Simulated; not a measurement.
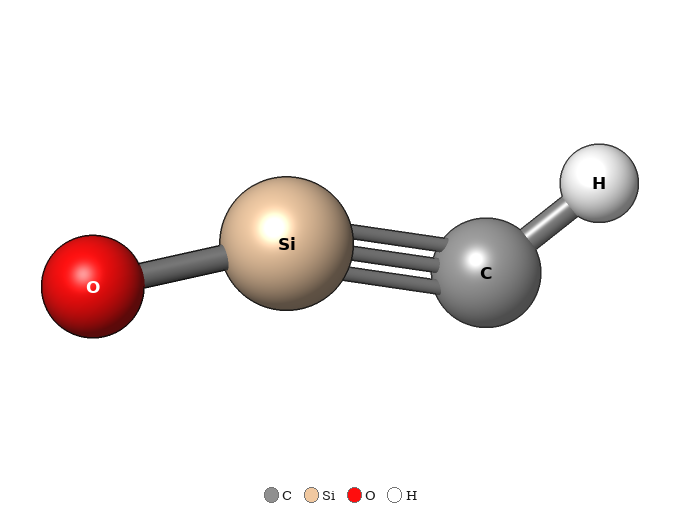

The species has charge −1 and is a spin singlet. The computed structure is the end point of a PBE0-D4/def2-TZVPD optimisation. No frequency run is at hand to confirm it as a minimum. Method: RKS PBE0-D4/def2-TZVPPD.

What does the calculation give?

The species is CHOSi(-) (`C#[Si][O-]`).
- HOMO energy (Kohn–Sham orbital): −0.58 eV

Timing: the PBE0-D4/def2-TZVPPD run behind this (4 atoms in its input) took 1.1 s (wall time) on 2 threads of Arm Neoverse V2. The host was shared, so the time is rough. The program was a development build.
